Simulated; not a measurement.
# Single-point calculation, with input and output: CaFe2P2

- system: CaFe2P2 (5 atoms in the cell)
- method: DFT, r2SCAN, paw_fr, spin-orbit coupling

The structure was built on a prototype by a generator; it need not be a known phase. The run did not end well. Figures and captions count atoms from 1; the log counts them from 0 in places.

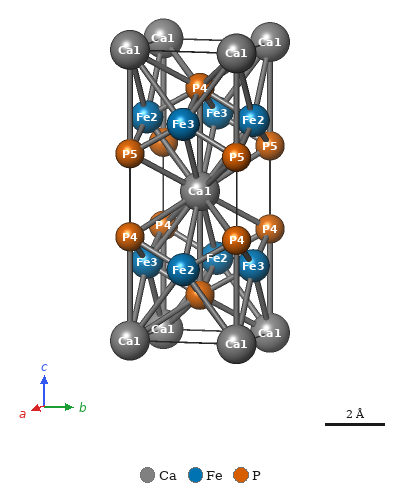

**Figure 1.** The structure as given in the input (ball-and-stick view of the cell 2 times as large as that of the calculation, set on its symmetry axes, seen slightly off an axis; atoms are numbered from 1 in the order of the input). An atom can appear more than once, as a periodic image.

Input file
```yaml
crystal:
  lattice:
    - [-1.8988391145, 1.8988391145, 4.9712495698]
    - [1.8988391145, -1.8988391145, 4.9712495698]
    - [1.8988391145, 1.8988391145, -4.9712495698]
  atoms:
    - { symbol: Ca, position: [0.0, 0.0, 0.0] }
    - { symbol: Fe, position: [0.75, 0.25, 0.5], spin: 2.5, spin_axis: [0, 0, 1] }
    - { symbol: Fe, position: [0.25, 0.75, 0.5], spin: 2.5, spin_axis: [0, 0, 1] }
    - { symbol: P, position: [0.3570139348, 0.3570139348, 0.0] }
    - { symbol: P, position: [0.6429860652, 0.6429860652, 0.0] }
basis:
  ecutwfc: 500
  ecutrho_ratio: 4
kpoints:
  mp_grid: { grid: [10, 10, 10] }
hamiltonian:
  xc: r2scan
  pseudopotentials: { kind: paw_fr }
scf:
  occupations: { method: gaussian, width: 0.05 }
output:
  forces: true
  stress: true
magnetization:
  noncollinear: true
  spin_orbit: true
```

Run on 4 threads of AMD EPYC (Zen 5), 32 GiB of memory available, shared host.

Launched with:
```bash
dft run input.yaml --threads 4 --pin off --max-ram 7168MiB --backend cpu --events-out ev --progress --plain --runs-dir out
```

Output
```
basis.fft_grid_basis auto: the FFT boxes are laid along the combinations [[1, 0, 1], [0, 1, 1], [0, 0, 1]] of the cell's own vectors, 3.798, 3.798 and 5.650 Å long. The dense box has 30×30×45 points. Along the cell's own vectors, as sized, it would have 45×45×45, 2.25 times as many. Of the 8 symmetry operations that the crystal satisfies within crystal.symmetry.tolerance (time reversal apart; of a slab, those that keep its plane) the dense box along the cell's own vectors carries 8, and the one as laid loses 6 of those. basis.fft_grid_basis: typed keeps the cell's own vectors: state it where this run's energies or levels are differenced outside the engine with another run's, or held beside a run that keeps those vectors.
Engine: dft, x86_64-unknown-linux-gnu
Pseudopotentials: kind: paw_fr
Pseudopotential: Ca, paw_fr, valence charge 10, recommended cutoff 500 eV (meta_gga), Ca.paw#standard-fr
Pseudopotential: Fe, paw_fr, valence charge 16, recommended cutoff 500 eV (meta_gga), Fe.paw#standard-fr
Pseudopotential: P, paw_fr, valence charge 5, recommended cutoff 500 eV (meta_gga), P.paw#standard-fr
Functional definition: r2SCAN
  parameter k0 = 0.174
  parameter k1 = 0.065
  parameter a1 = 4.9479
  exchange = r2scan_x(k0 = k0, k1 = k1, a1 = a1)
  correlation = r2scan_c
Crystal: 5 atoms, lattice volume = 71.697 Å³
Basis set: ecut = 500 eV, 1799 PW (Γ), FFT grids on a1+a3, a2+a3, a3, exchange–correlation on 120×120×180 points (64 copies of the dense FFT grid, shifted against one another)
Bands: 64, of which v1, the nominal top of the filled ones, is band 52 counted from 1 (51 counted from 0)
Symmetry: 8 space group operations + 8 with time reversal
Magnetic group: BNS 139.537 (UNI 1197), of the structure as read, at distance tolerance 4.2e-5 Å
k-points: 102 of 1000 (time reversal used)
Projection manifold: j_resolved (fully-relativistic pseudo-atomic orbitals)
Non-local potential: Ca, projectors of the file, l = 0: 3, l = 1: 4, l = 2: 4
Non-local potential: Fe, projectors of the file, l = 0: 3, l = 1: 4, l = 2: 6, l = 3: 2
Non-local potential: P, projectors of the file, l = 0: 2, l = 1: 4, l = 2: 4
PAW form: soft (Blöchl's): semilocal exchange-correlation on the pseudo side does not see the compensation charge
PAW frozen core: Ca, regenerated for the run's functional (the file was generated under x = pbe(κ = 0.804, μ = 0.2195149727645171), c = pbe(β = 0.06672455060314922))
PAW frozen core: Fe, regenerated for the run's functional (the file was generated under x = pbe(κ = 0.804, μ = 0.2195149727645171), c = pbe(β = 0.06672455060314922))
PAW frozen core: P, regenerated for the run's functional (the file was generated under x = pbe(κ = 0.804, μ = 0.2195149727645171), c = pbe(β = 0.06672455060314922))
PAW one-centre angular grid: Ca, 302 points (default); XC on 224 Gauss nodes
PAW one-centre angular grid: Fe, 590 points (default); XC on 224 Gauss nodes
PAW one-centre angular grid: P, 302 points (default); XC on 160 Gauss nodes
Initial density: superposition of atomic densities (chi_scale 0.1, normalization cell, long waves kept (reshape's long-wave potential 0.01 eV rms))
Starting moments: Σ|m| = 5 μB on 2 of 5 sites
Initial wavefunctions: pseudopotential atomic-orbital guess
Functional: x = r2scan, c = r2scan; τ floored in thin density (d = 2e-4 eV/Å³)
SCF iter   1: F=—  HF=-12311.083912 eV  |F-HF|=—  |Δ(HF+E_count)|=         —  Δρ=7.13e-2  dr2=2.21e0  dr2_τ=9.76e-2  dr2_m=8.35e-1  ethr=3.10e-3  |M|=3.29e0 ∫|m|=3.79e0 μB  |m|>n=0.0e0 m-floor=0.0e0 τ_xc=4.2e-31  β_m=1.00  ⟨swp⟩=9.4  Hψ=35765  notcnv=0  defer=49
preconditioner: auto → Kerker (q_TF=auto, 2.586 Å⁻¹)  [metal: Δε(μ)=0.009 eV  Ē_g=10.276 eV  σ=0.050 eV  W_gap=0.10  n_scr=24 (ndim 8)  ℏωp=25.6 eV  f_vac=0.000  D(μ)=3.09/eV (n_scr^D=32)]
spin=Noncollinear: Kerker preconditioning applied to the charge; magnetization (m_x, m_y, m_z) channels mix plain (no charge-response kernel on spin).
SCF iter   2: F=—  HF=-12311.685814 eV  |F-HF|=—  |Δ(HF+E_count)|=   6.02e-1  Δρ=3.60e-2  dr2=1.21e0  dr2_τ=5.98e-3  dr2_m=1.78e-2  ethr=3.10e-3  |M|=3.03e0 ∫|m|=3.75e0 μB  |m|>n=0.0e0 m-floor=0.0e0 τ_xc=1.0e-3  β_m=1.00  ⟨swp⟩=2.6  Hψ=10694  notcnv=0  defer=538  κ⁻¹=1.0e0(r=1)
SCF iter   3: F=—  HF=-12311.414263 eV  |F-HF|=—  |Δ(HF+E_count)|=   2.72e-1  Δρ=1.28e-2  dr2=1.61e-1  dr2_τ=3.28e-3  dr2_m=7.33e-3  ethr=2.33e-3  |M|=2.98e0 ∫|m|=3.69e0 μB  |m|>n=0.0e0 m-floor=0.0e0 τ_xc=2.0e-3  β_m=1.00  ⟨swp⟩=3.1  Hψ=10469  notcnv=0  defer=538  κ⁻¹=5.7e-2(r=2)
SCF iter   4: F=—  HF=-12311.416813 eV  |F-HF|=—  |Δ(HF+E_count)|=   2.55e-3  Δρ=7.26e-3  dr2=4.48e-2  dr2_τ=1.09e-3  dr2_m=3.62e-3  ethr=3.10e-4  |M|=2.96e0 ∫|m|=3.64e0 μB  |m|>n=0.0e0 m-floor=0.0e0 τ_xc=3.1e-3  β_m=1.00  ⟨swp⟩=3.2  Hψ=11622  notcnv=0  defer=511  κ⁻¹=1.9e-3(r=3)
SCF iter   5: F=—  HF=-12311.431045 eV  |F-HF|=—  |Δ(HF+E_count)|=   1.42e-2  Δρ=5.46e-3  dr2=3.36e-3  dr2_τ=5.44e-4  dr2_m=4.92e-3  ethr=8.62e-5  |M|=2.92e0 ∫|m|=3.58e0 μB  |m|>n=0.0e0 m-floor=0.0e0 τ_xc=4.0e-3  β_m=1.00  ⟨swp⟩=2.8  Hψ=10448  notcnv=0  defer=511  κ⁻¹=1.2e-4(r=4)
SCF iter   6: F=—  HF=-12311.441050 eV  |F-HF|=—  |Δ(HF+E_count)|=   1.00e-2  Δρ=6.13e-3  dr2=2.57e-3  dr2_τ=1.54e-4  dr2_m=6.18e-3  ethr=6.45e-6  |M|=2.86e0 ∫|m|=3.51e0 μB  |m|>n=0.0e0 m-floor=0.0e0 τ_xc=4.7e-3  β_m=1.00  ⟨swp⟩=2.0  Hψ=11636  notcnv=0  defer=511  κ⁻¹=7.5e-5(r=5)
SCF iter   7: F=—  HF=-12311.451400 eV  |F-HF|=—  |Δ(HF+E_count)|=   1.03e-2  Δρ=5.47e-3  dr2=1.15e-3  dr2_τ=1.00e-4  dr2_m=4.93e-3  ethr=4.95e-6  |M|=2.80e0 ∫|m|=3.44e0 μB  |m|>n=0.0e0 m-floor=0.0e0 τ_xc=5.2e-3  β_m=1.00  ⟨swp⟩=3.1  Hψ=14097  notcnv=0  defer=507  κ⁻¹=2.8e-5(r=6)
SCF iter   8: F=—  HF=-12311.461595 eV  |F-HF|=—  |Δ(HF+E_count)|=   1.02e-2  Δρ=4.19e-3  dr2=2.60e-4  dr2_τ=3.27e-5  dr2_m=2.89e-3  ethr=2.22e-6  |M|=2.76e0 ∫|m|=3.38e0 μB  |m|>n=0.0e0 m-floor=0.0e0 τ_xc=5.7e-3  β_m=1.00  ⟨swp⟩=2.2  Hψ=11932  notcnv=0  defer=505  κ⁻¹=1.8e-6(r=7)
SCF iter   9: F=—  HF=-12311.471475 eV  |F-HF|=—  |Δ(HF+E_count)|=   9.88e-3  Δρ=3.16e-3  dr2=8.75e-5  dr2_τ=1.66e-5  dr2_m=1.64e-3  ethr=5.01e-7  |M|=2.74e0 ∫|m|=3.34e0 μB  |m|>n=0.0e0 m-floor=0.0e0 τ_xc=6.0e-3  β_m=1.00  ⟨swp⟩=3.0  Hψ=13256  notcnv=0  defer=505  κ⁻¹=7.3e-7(r=8)
SCF iter  10: F=—  HF=-12311.480236 eV  |F-HF|=—  |Δ(HF+E_count)|=   8.76e-3  Δρ=2.64e-3  dr2=2.90e-5  dr2_τ=1.02e-5  dr2_m=1.15e-3  ethr=1.68e-7  |M|=2.72e0 ∫|m|=3.31e0 μB  |m|>n=0.0e0 m-floor=0.0e0 τ_xc=6.3e-3  β_m=1.00  ⟨swp⟩=3.0  Hψ=13422  notcnv=0  defer=504  κ⁻¹=1.0e-6(r=8)
SCF iter  11: F=—  HF=-12311.486994 eV  |F-HF|=—  |Δ(HF+E_count)|=   6.76e-3  Δρ=2.27e-3  dr2=3.13e-5  dr2_τ=7.43e-6  dr2_m=8.51e-4  ethr=5.57e-8  |M|=2.70e0 ∫|m|=3.28e0 μB  |m|>n=0.0e0 m-floor=0.0e0 τ_xc=6.5e-3  β_m=1.20  ⟨swp⟩=3.1  Hψ=13573  notcnv=0  defer=504
Mixer restart at iter 11: flushing history
spin-set hold released at iteration 11 (site moments contracting): the magnetisation degrees of freedom join the quasi-Newton model from the next iteration; the mixer history was flushed
SCF iter  12: F=—  HF=-12311.491343 eV  |F-HF|=—  |Δ(HF+E_count)|=   4.35e-3  Δρ=1.65e-3  dr2=5.20e-5  dr2_τ=3.39e-6  dr2_m=4.50e-4  ethr=5.57e-8  |M|=2.68e0 ∫|m|=3.25e0 μB  |m|>n=0.0e0 m-floor=0.0e0 τ_xc=6.6e-3  β_m=1.20  ⟨swp⟩=3.0  Hψ=13563  notcnv=0  defer=502  κ⁻¹=1.0e0(r=1)
SCF iter  13: F=—  HF=-12311.501034 eV  |F-HF|=—  |Δ(HF+E_count)|=   9.69e-3  Δρ=1.19e-3  dr2=1.11e-4  dr2_τ=1.78e-6  dr2_m=2.34e-4  ethr=5.57e-8  |M|=2.64e0 ∫|m|=3.18e0 μB  |m|>n=0.0e0 m-floor=0.0e0 τ_xc=6.9e-3  β_m=1.20  ⟨swp⟩=3.9  Hψ=18164  notcnv=0  defer=504  κ⁻¹=7.2e-2(r=2)
SCF iter  14: F=—  HF=-12311.499334 eV  |F-HF|=—  |Δ(HF+E_count)|=   1.70e-3  Δρ=1.34e-3  dr2=9.59e-5  dr2_τ=2.13e-6  dr2_m=2.95e-4  ethr=5.57e-8  |M|=2.65e0 ∫|m|=3.20e0 μB  |m|>n=0.0e0 m-floor=0.0e0 τ_xc=6.8e-3  β_m=1.20  ⟨swp⟩=2.8  Hψ=12634  notcnv=0  defer=505  κ⁻¹=8.9e-4(r=3)
SCF iter  15: F=—  HF=-12311.506415 eV  |F-HF|=—  |Δ(HF+E_count)|=   7.08e-3  Δρ=4.80e-4  dr2=3.16e-5  dr2_τ=6.25e-7  dr2_m=3.80e-5  ethr=5.57e-8  |M|=2.58e0 ∫|m|=3.10e0 μB  |m|>n=0.0e0 m-floor=0.0e0 τ_xc=6.9e-3  β_m=1.20  ⟨swp⟩=4.0  Hψ=18258  notcnv=0  defer=505  κ⁻¹=3.7e-4(r=4)
SCF iter  16: F=—  HF=-12311.505987 eV  |F-HF|=—  |Δ(HF+E_count)|=   4.28e-4  Δρ=6.82e-4  dr2=1.14e-5  dr2_τ=5.57e-7  dr2_m=7.67e-5  ethr=5.57e-8  |M|=2.59e0 ∫|m|=3.11e0 μB  |m|>n=0.0e0 m-floor=0.0e0 τ_xc=6.8e-3  β_m=1.20  ⟨swp⟩=2.7  Hψ=12212  notcnv=0  defer=502  κ⁻¹=3.5e-4(r=5)
SCF iter  17: F=—  HF=-12311.507754 eV  |F-HF|=—  |Δ(HF+E_count)|=   1.77e-3  Δρ=1.60e-4  dr2=2.25e-5  dr2_τ=1.76e-7  dr2_m=2.27e-6  ethr=2.20e-8  |M|=2.55e0 ∫|m|=3.05e0 μB  |m|>n=0.0e0 m-floor=0.0e0 τ_xc=7.0e-3  β_m=1.20  ⟨swp⟩=4.0  Hψ=18616  notcnv=0  defer=502  κ⁻¹=1.8e-4(r=6)
SCF iter  18: F=—  HF=-12311.507785 eV  |F-HF|=—  |Δ(HF+E_count)|=   3.18e-5  Δρ=1.44e-4  dr2=1.58e-5  dr2_τ=7.88e-8  dr2_m=2.87e-7  ethr=2.20e-8  |M|=2.54e0 ∫|m|=3.03e0 μB  |m|>n=0.0e0 m-floor=0.0e0 τ_xc=7.0e-3  β_m=1.20  ⟨swp⟩=3.0  Hψ=12732  notcnv=0  defer=500  κ⁻¹=1.5e-4(r=7)
SCF iter  19: F=—  HF=-12311.507756 eV  |F-HF|=—  |Δ(HF+E_count)|=   2.94e-5  Δρ=1.14e-4  dr2=9.26e-6  dr2_τ=4.72e-8  dr2_m=1.18e-6  ethr=2.20e-8  |M|=2.53e0 ∫|m|=3.03e0 μB  |m|>n=0.0e0 m-floor=0.0e0 τ_xc=7.1e-3  β_m=1.20  ⟨swp⟩=3.0  Hψ=11863  notcnv=0  defer=500  κ⁻¹=1.2e-4(r=8)
SCF iter  20: F=—  HF=-12311.507766 eV  |F-HF|=—  |Δ(HF+E_count)|=   9.78e-6  Δρ=1.13e-4  dr2=2.77e-7  dr2_τ=2.43e-8  dr2_m=2.11e-6  ethr=1.78e-8  |M|=2.53e0 ∫|m|=3.02e0 μB  |m|>n=0.0e0 m-floor=0.0e0 τ_xc=7.1e-3  β_m=1.20  ⟨swp⟩=2.0  Hψ=8377  notcnv=0  defer=500  κ⁻¹=7.8e-5(r=8)
SCF iter  21: F=—  HF=-12311.507797 eV  |F-HF|=—  |Δ(HF+E_count)|=   3.12e-5  Δρ=3.96e-5  dr2=1.10e-6  dr2_τ=4.73e-9  dr2_m=9.45e-9  ethr=5.33e-10  |M|=2.54e0 ∫|m|=3.04e0 μB  |m|>n=0.0e0 m-floor=0.0e0 τ_xc=7.1e-3  β_m=1.20  ⟨swp⟩=4.0  Hψ=18108  notcnv=0  defer=500  κ⁻¹=5.5e-5(r=8)
SCF iter  22: F=—  HF=-12311.507797 eV  |F-HF|=—  |Δ(HF+E_count)|=   3.61e-9  Δρ=2.33e-5  dr2=4.57e-7  dr2_τ=2.28e-9  dr2_m=3.72e-8  ethr=5.33e-10  |M|=2.54e0 ∫|m|=3.04e0 μB  |m|>n=0.0e0 m-floor=0.0e0 τ_xc=7.1e-3  β_m=1.20  ⟨swp⟩=2.0  Hψ=8447  notcnv=0  defer=500  κ⁻¹=3.2e-5(r=8)
SCF iter  23: F=—  HF=-12311.507797 eV  |F-HF|=—  |Δ(HF+E_count)|=   4.03e-7  Δρ=8.07e-6  dr2=1.37e-8  dr2_τ=1.46e-10  dr2_m=1.09e-8  ethr=1.92e-10  |M|=2.54e0 ∫|m|=3.03e0 μB  |m|>n=0.0e0 m-floor=0.0e0 τ_xc=7.1e-3  β_m=1.20  ⟨swp⟩=3.0  Hψ=27487  notcnv=0  κ⁻¹=1.8e-5(r=8)
SCF iter  24: F=-12311.507798 eV  HF=-12311.507798 eV  |F-HF|=1.68e-8  |Δ(HF+E_count)|=   9.27e-8  Δρ=2.76e-6  dr2=2.85e-9  dr2_τ=4.43e-11  dr2_m=9.00e-11  ethr=2.64e-11  |M|=2.54e0 ∫|m|=3.03e0 μB  |m|>n=0.0e0 m-floor=0.0e0 τ_xc=7.1e-3  ⟨swp⟩=5.0  Hψ=23979  notcnv=0
SCF 1 converged in 24 iterations: F = -12311.507798 eV  dr2 = 2.85e-9
  greatest PAW one-centre occupation: 1.002 electrons in one spin orbital (limit 2), on the Fe atom at site 1 (counted from 0), in its partial waves of l = 1
```

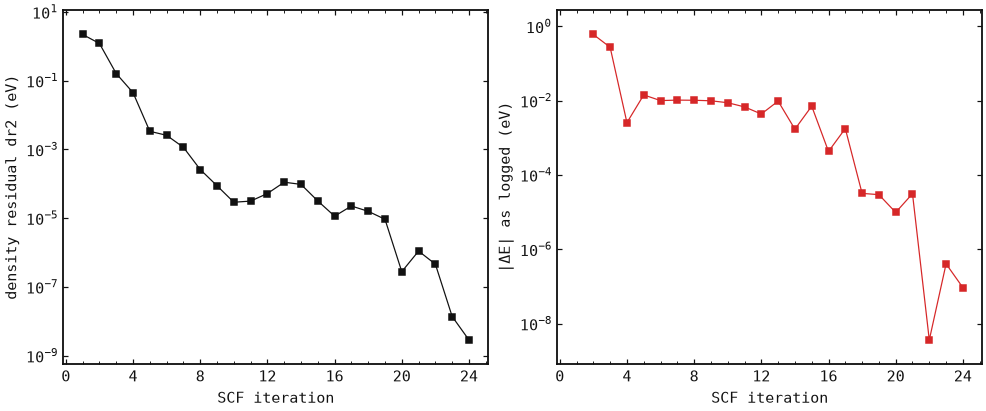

**Figure 2.** Convergence of the self-consistent field: density residual dr2 and size of the energy change against the SCF iteration. The residual falls unevenly and jumps up by a factor of two or more 2 times on the way down. The field converged; the run failed or was cut off later.

```
SCF converged after 24 iterations
Stability not checked: this state was not tested for a lower state beside it, because the mixer in use, unlike msr1, does not test its closes by its own steps (another_mixer; see scf.mixing.algorithm and scf.lower_state_search)
Magnetization: |M| = 2.5379 μB,  M = (-0.0000, -0.0000, +2.5379) μB
Absolute magnetization: 3.0363 μB (∫|m|, with the PAW one-centre terms)
  site 0: m = (+0.0000, +0.0000, +0.0010) μB, |m| = 0.0010 μB  (R = 1.25 Å)
  site 1: m = (+0.0000, +0.0000, +1.2811) μB, |m| = 1.2811 μB  (R = 0.90 Å)
  site 2: m = (+0.0000, +0.0000, +1.2811) μB, |m| = 1.2811 μB  (R = 0.90 Å)
  site 3: m = (+0.0000, +0.0000, -0.0315) μB, |m| = 0.0315 μB  (R = 0.90 Å)
  site 4: m = (-0.0000, -0.0000, -0.0315) μB, |m| = 0.0315 μB  (R = 0.90 Å)
Free energy (F): -12311.507798 eV
Harris-Foulkes:  -12311.507798 eV  (|F-HF|=1.68e-8)
Internal energy: -12311.504627 eV  (E = F + TS)
E sigma→0 (E₀):  -12311.506212 eV
Entropy (-TS):   -0.003170 eV (-0.634 meV/atom)
Fermi energy:    13.759714 eV
--- Per-component energies (eV) ---
  E_band       = -653.746727
  E_kinetic    = 1144.294699
  E_local      = -6962.945628  (includes V_loc(G=0)·N_el)
  E_nonlocal   = 566.047364
  E_hartree    = 2972.661051
  E_xc         = -488.341056
  E_vxc        = -673.135730  (∫ρ·V_xc dr)
  E_paw        = -4766.903469  (= ΣΔE_a)
  E_vpaw       = -716.048303  (= ΣTr[D̂ρ^β])
  E_aug_tail   = 0.000520  (compensation charges beyond the density's cutoff)
  E_vtau       = 42.720683  (kinetic-family band-sum trace: ∫τ·v_τ [+ j·A + Jᵃ·Aᵃ] dr)
  E_ewald      = -4775.337515
  E_core_change = -0.980593  (= ΣΔE_core)
  E_smearing   = -0.003170  (= −TS)
  E_closure    = 0.000000  (closes the sum)
  Σ components = -12311.507798   (vs F -12311.507798, Δ=0.00e0)
--- Forces (eV/Å), atoms counted from 1 ---
  atom   1  Ca    -0.00000000     0.00000000    -0.00000000
  atom   2  Fe     0.00000000    -0.00000000    -0.00000000
  atom   3  Fe     0.00000000    -0.00000000     0.00000000
  atom   4  P      0.00000000    -0.00000000     0.85934145
  atom   5  P      0.00000000    -0.00000000    -0.85934145
  max |Σ_I F_I| component: 8.57e-18 eV/Å
--- Stress (GPa, compression-positive) ---
        7.141976      -0.000000       0.000000
        0.000000       7.141976       0.000000
        0.000000       0.000000       5.118467
  P = ⅓ Tr σ = 6.4675 GPa (64.675 kbar)
```

What the run reported

| quantity | value |
| --- | --- |
| outcome | stopped at the time limit |
| space group (tolerance 0.01 Å) | I4/mmm (139) |
| electrons treated | 52 |
| free energy | −12311.5078 eV |
| Fermi energy | 13.760 eV |
| net moment of the cell | 2.54 μB |
| integrated absolute moment | 3.04 μB |
| pressure | 6.47 GPa |
| largest force (length of the vector) | 0.859 eV/Å |
| wall time | 66 s (CPU time 4.3 min) |
| peak memory | 1.7 GiB |

Settings chosen away from the usual ones: hamiltonian.pseudopotentials = {"kind": "paw_fr"}, magnetization = {"noncollinear": true, "spin_orbit": true}. The run was cut off by its time limit, so the output is incomplete.
